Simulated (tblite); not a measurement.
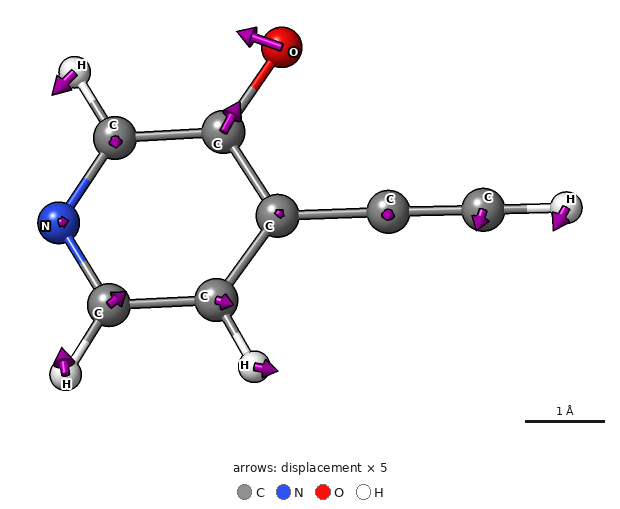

This is a relaxation of C7H4NO (charge −1). The starting structure is drawn; purple arrows show the displacements, magnified 5 times. The two geometries are superimposed by the best rigid fit.

A ball-and-stick model, seen at a tilt.

The calculation used tblite 0.8.0, GFN2-xTB geometry optimisation, gas phase. 

What happened in the run?

Answer. The O atom moves most after the best rigid fit: 0.13 Å. By element the largest moves are O 0.13 Å, C 0.10 Å, H 0.09 Å, N 0.03 Å. Some distances before and after: C–O 1.366 → 1.253 Å, C–C 1.401 → 1.449 Å, C–C 1.393 → 1.437 Å, C–N 1.355 → 1.312 Å. Bond angles that change, for instance: C–C–O 117.0° → 124.7°, C–C–C 119.9° → 112.7°, N–C–H 120.9° → 115.8°. The energy falls by 0.588 eV in 30 geometry steps. Cost: 0.13 s on 1 thread of Arm Neoverse V2, with other jobs on the host.
